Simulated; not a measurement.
## Se: single-point calculation

- system: Se (2 atoms in the cell)
- method: DFT, PBE, norm-conserving pseudopotentials, the program's default files, scalar-relativistic, no spin polarisation

It belongs to a series of runs on one base structure; here: volume scaled by 1, norm-conserving files. Figures and captions count atoms from 1; the log counts them from 0 in places.

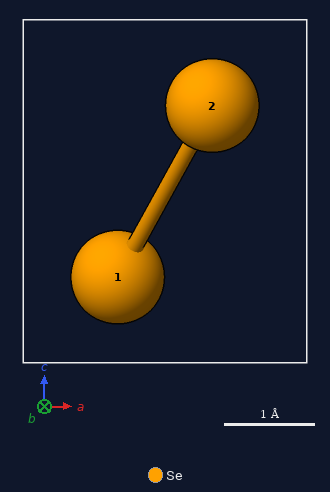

Figure 1. The structure as given in the input (ball-and-stick view of the cell of the calculation, along the b axis; atoms are numbered from 1 in the order of the input).

Input file
```yaml
crystal:
  lattice:
    - [3.6647948451, 0.0, 0.0]
    - [-1.8323974225, 3.1738054355, 0.0]
    - [0.0, 0.0, 3.8366401481]
  atoms:
    - { symbol: Se, position: [0.3333333333, 0.6666666667, 0.25] }
    - { symbol: Se, position: [0.6666666667, 0.3333333333, 0.75] }
kpoints:
  mp_grid: { grid: [14, 14, 8] }
scf:
  occupations: { method: fermi_dirac, width: 0.08 }
hamiltonian:
  xc: pbe
  pseudopotentials: { kind: nc }
output:
  forces: true
  stress: true
  eigenvalues: true
```

Machine: 1 thread of AMD EPYC (Zen 3), 32 GiB of memory available, shared host.

Run as:
```bash
dft run input.yaml --threads 1 --pin off --max-ram 2048MiB --backend cpu --events-out ev --progress --plain --runs-dir out
```

The program's output
```
Engine: dft, x86_64-unknown-linux-gnu
Pseudopotentials: kind: nc
Pseudopotential: Se, nc, valence charge 16, recommended cutoff 1170.089609 eV (normal), Se.nc.paw
Functional definition: PBE
  parameter kappa = 0.804
  parameter beta = 0.06672455060314922
  exchange = pbe_x(kappa = kappa, mu = beta*pi^2/3)
  correlation = pbe_c(beta = beta)
Crystal: 2 atoms, lattice volume = 44.625 Å³
Basis set: ecut = 1170.089609 eV, 4059 PW (Γ), exchange–correlation on 90×90×90 points (8 copies of the dense FFT grid, shifted against one another)
Bands: 20, of which v1, the nominal top of the filled ones, is band 16 counted from 1 (15 counted from 0)
Symmetry: 24 space group operations
Space group: P63/mmc (ITA 194), of the structure as read, at distance tolerance 3.5e-5 Å
k-points: 120 of 1568
Non-local potential: Se, projectors of the file, l = 0: 2, l = 1: 2, l = 2: 2
Initial density: superposition of atomic densities (chi_scale 0.1, normalization cell)
Initial wavefunctions: pseudopotential atomic-orbital guess
Functional: x = pbe(κ = 0.804, μ = 0.2195149727645171), c = pbe(β = 0.06672455060314922)
SCF iter   1: F=—  HF=-6597.291208 eV  |F-HF|=—  |Δ(HF+E_count)|=         —  Δρ=1.21e-2  dr2=4.13e-2  ethr=3.10e-3  ⟨swp⟩=6.1  Hψ=12048  notcnv=0
preconditioner: auto → Kerker (q_TF=auto, 2.581 Å⁻¹)  [metal: Δε(μ)=0.013 eV  Ē_g=10.941 eV  σ=0.080 eV  W_gap=0.04  n_scr=20 (ndim 8)  ℏωp=19.3 eV  f_vac=0.002  D(μ)=1.17/eV (n_scr^D=8)]
SCF iter   2: F=—  HF=-6597.295182 eV  |F-HF|=—  |Δ(HF+E_count)|=   3.97e-3  Δρ=7.76e-3  dr2=1.73e-2  ethr=1.29e-4  ⟨swp⟩=2.0  Hψ=3844  notcnv=0
SCF iter   3: F=—  HF=-6597.297113 eV  |F-HF|=—  |Δ(HF+E_count)|=   1.93e-3  Δρ=7.22e-4  dr2=3.00e-4  ethr=5.42e-5  ⟨swp⟩=2.2  Hψ=3398  notcnv=0
SCF iter   4: F=—  HF=-6597.297229 eV  |F-HF|=—  |Δ(HF+E_count)|=   1.16e-4  Δρ=2.53e-4  dr2=5.54e-5  ethr=9.37e-7  ⟨swp⟩=2.7  Hψ=4119  notcnv=0
SCF iter   5: F=—  HF=-6597.297325 eV  |F-HF|=—  |Δ(HF+E_count)|=   9.56e-5  Δρ=9.94e-5  dr2=2.24e-6  ethr=1.73e-7  ⟨swp⟩=2.0  Hψ=3132  notcnv=0
SCF iter   6: F=—  HF=-6597.297326 eV  |F-HF|=—  |Δ(HF+E_count)|=   1.78e-6  Δρ=3.60e-5  dr2=1.61e-7  ethr=6.99e-9  ⟨swp⟩=2.0  Hψ=4320  notcnv=0
SCF iter   7: F=-6597.297326 eV  HF=-6597.297326 eV  |F-HF|=1.23e-8  |Δ(HF+E_count)|=   5.59e-8  Δρ=7.69e-6  dr2=1.35e-8  ethr=3.13e-10  ⟨swp⟩=6.8  Hψ=11371  notcnv=0
SCF 1 converged in 7 iterations: F = -6597.297326 eV  dr2 = 1.35e-8
```

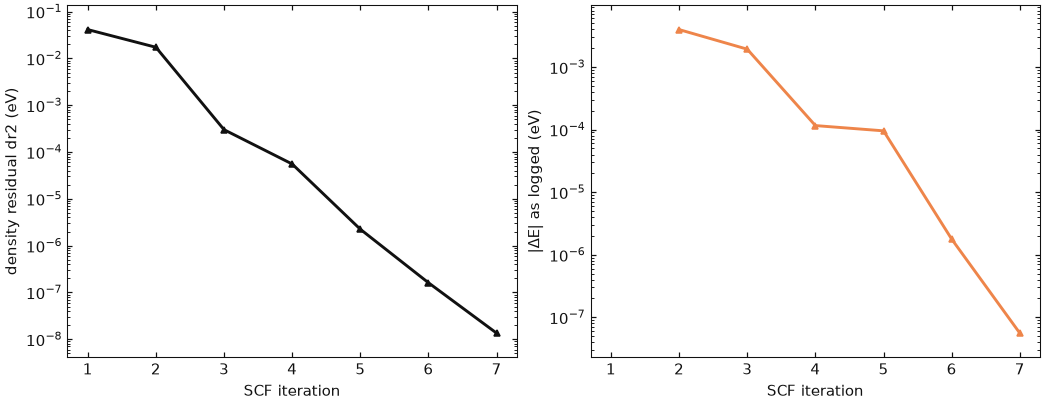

Figure 2. Convergence of the self-consistent field: density residual dr2 and size of the energy change against the SCF iteration. The residual falls at every step.

```
SCF converged after 7 iterations
Free energy (F): -6597.297326 eV
Harris-Foulkes:  -6597.297326 eV  (|F-HF|=1.23e-8)
Internal energy: -6597.272958 eV  (E = F + TS)
E sigma→0 (E₀):  -6597.285142 eV
Entropy (-TS):   -0.024369 eV (-12.184 meV/atom)
Fermi energy:    10.431905 eV
--- Per-component energies (eV) ---
  E_band       = -712.768587
  E_kinetic    = 4266.565974
  E_local      = -5084.554495  (includes V_loc(G=0)·N_el)
  E_nonlocal   = -2509.421544
  E_hartree    = 1768.832062
  E_xc         = -1315.924222
  E_vxc        = -923.023389  (∫ρ·V_xc dr)
  E_ewald      = -3722.770732
  E_smearing   = -0.024369  (= −TS)
  E_closure    = -0.000000  (closes the sum)
  Σ components = -6597.297326   (vs F -6597.297326, Δ=0.00e0)
--- Forces (eV/Å), atoms counted from 1 ---
  atom   1  Se     0.00000000     0.00000000     0.00000000
  atom   2  Se     0.00000000    -0.00000000    -0.00000000
  max |Σ_I F_I| component: 2.31e-17 eV/Å
--- Stress (GPa, compression-positive) ---
       -0.062713      -0.000000       0.000000
        0.000000      -0.062713      -0.000000
        0.000000      -0.000000      -0.104432
  P = ⅓ Tr σ = -0.0766 GPa (-0.766 kbar)
--- Band table (eV; the first three rows and the last of 120) ---
  k-point 0: bands = ["-38.0766", "-38.0665", "-38.0533", "-38.0533", "-38.0326", "-38.0326", "-37.9824", "-37.9824", "-37.9811", "-37.9811", "-5.4903", "0.2361", "5.6922", "8.1738", "8.1738", "11.2750", "11.2750", "13.7893", "14.6944", "17.6662"]
  k-point 1: bands = ["-38.0762", "-38.0668", "-38.0527", "-38.0527", "-38.0337", "-38.0337", "-37.9821", "-37.9821", "-37.9810", "-37.9810", "-5.3563", "-0.2100", "6.0940", "8.2916", "8.2916", "11.2005", "11.2005", "13.2546", "15.1569", "17.9220"]
  k-point 2: bands = ["-38.0749", "-38.0677", "-38.0509", "-38.0509", "-38.0365", "-38.0365", "-37.9814", "-37.9814", "-37.9807", "-37.9807", "-4.9576", "-1.2206", "7.0132", "8.6344", "8.6344", "10.9402", "10.9402", "12.0598", "16.4718", "18.4926"]
  k-point 119: bands = ["-38.0709", "-38.0709", "-38.0436", "-38.0436", "-38.0430", "-38.0430", "-37.9812", "-37.9812", "-37.9808", "-37.9808", "-2.2235", "-2.2235", "4.4360", "4.4360", "7.0338", "7.0338", "13.5892", "13.5892", "20.2058", "20.2058"]
```

Key numbers

```tsv
quantity	value
outcome	converged
space group (tolerance 0.01 Å)	P6₃/mmc (194)
electrons treated	32
free energy	−6597.2973 eV
Fermi energy	10.432 eV
pressure	−0.08 GPa
largest force (length of the vector)	under 0.001 eV/Å
wall time	29 s
peak memory	0.58 GiB
```
